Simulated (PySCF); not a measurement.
```yaml
atoms:
  - { symbol: C, position_ang: [-1.8938, -0.3209, 0.5672] }
  - { symbol: C, position_ang: [-1.6525, 1.0501, 0.0511] }
  - { symbol: S, position_ang: [-2.8452, 2.1592, 0.0199] }
  - { symbol: Si, position_ang: [0.0528, 1.5387, -0.6276] }
  - { symbol: O, position_ang: [1.0603, 0.3554, -0.1863] }
  - { symbol: Si, position_ang: [2.4027, -0.5375, 0.0096] }
  - { symbol: H, position_ang: [-1.8122, -1.0289, -0.2595] }
  - { symbol: H, position_ang: [-1.1184, -0.5856, 1.2860] }
  - { symbol: H, position_ang: [-2.8781, -0.4134, 1.0225] }
  - { symbol: H, position_ang: [0.4920, 2.7842, -0.0107] }
  - { symbol: H, position_ang: [-0.0071, 1.5908, -2.0861] }
  - { symbol: H, position_ang: [2.5044, -1.3946, -1.1686] }
  - { symbol: H, position_ang: [2.1579, -1.2934, 1.2359] }
  - { symbol: H, position_ang: [3.5363, 0.3755, 0.1245] }
```

Geometry: GFN2-xTB.

Level of theory: CAM-B3LYP/def2-SVPD, SCF density, gas phase in PySCF 2.14.0.

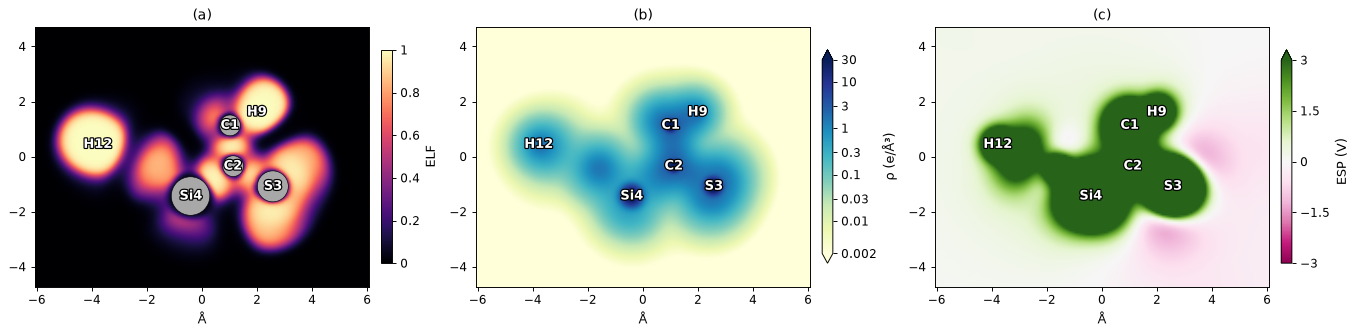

C$_{2}$H$_{8}$OSSi$_{2}$ (SMILES CC(=S)[SiH2]O[SiH3]). (a) electron localisation function; (b) total electron density; (c) molecular electrostatic potential on the plane of atoms C2, C1 and H9. Grey discs cover the atomic cores in the ELF map.

What does the map show?

Atoms in the plane: C, S, Si and H. C–C (1.48 Å): ρ is about 1.8 e/Å³ halfway; the ELF peaks at about 0.95 between the atoms, as expected for localised, covalent bonding. C–S (1.63 Å): the density is about 1.7 e/Å³ at the midpoint; the ELF peaks at about 0.90 between the atoms; a covalent bond. C–Si (1.90 Å): ρ at the midpoint is about 0.96 e/Å³; the ELF peaks at about 1 between the atoms; a shared electron pair. C–H (1.09 Å): ρ is about 2 e/Å³ halfway; the ELF climbs to about 1 towards the hydrogen, as it does in any bond to H; an ordinary covalent bond to hydrogen. The ELF also peaks beside S3 and O5, away from the bonds: lone-pair regions. Outside the dense part of the molecule the potential is most negative (−1.3 V) near S3.

The TDDFT CAM-B3LYP/def2-SVPD run behind this (14 atoms in its input) took 73 s on one thread of Arm Neoverse N1, with a peak memory of 0.91 GiB. The host was shared with other jobs, which can slow a run.
